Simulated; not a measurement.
# Co on the Li site in LiCl: how the atoms around it move

Co on the Li site in LiCl, a crystal with space group Fm3̄m: charge state +2, in a supercell of 64 atoms whose total spin moment was set to 2 μB. The atoms were relaxed with LDA+U.

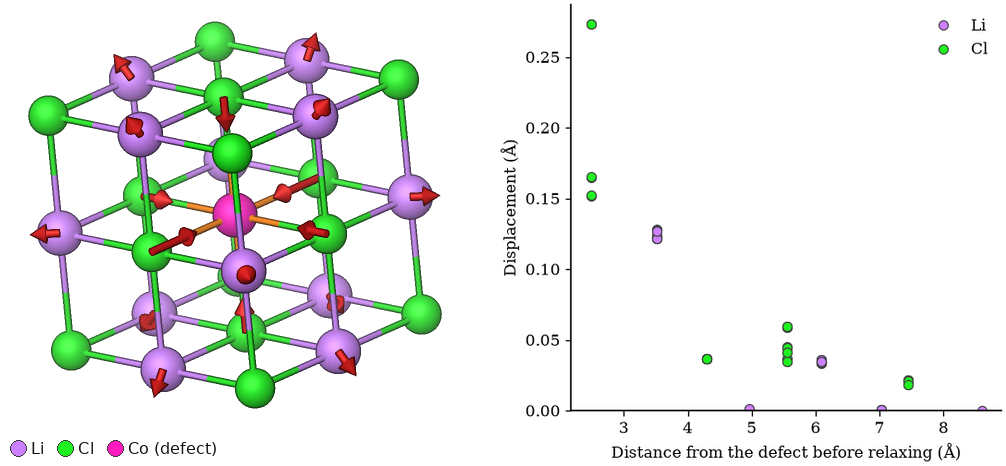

Left: the surroundings of the defect before relaxing, with arrows 5 times as long as the displacements. Right: how far each other atom moves.

The nearest neighbours of the Co atom are six Cl. Their distance from it shrinks from 2.48 to 2.29 Å on average. They don't all do so alike: afterwards they lie between 2.21 and 2.33 Å away. The largest displacement of another atom is 0.27 Å; beyond 5.0 Å, half the shortest distance between a defect and its periodic image, no atom moves by more than 0.06 Å.

Measured cost: 2.6 min on 4 threads of Arm Neoverse V2, shared host (relaxation of atoms, LDA+U, spin-polarised, Li31CoCl32, 64 atoms, charge +2, k-mesh 1×1×1, cutoff 420 eV).
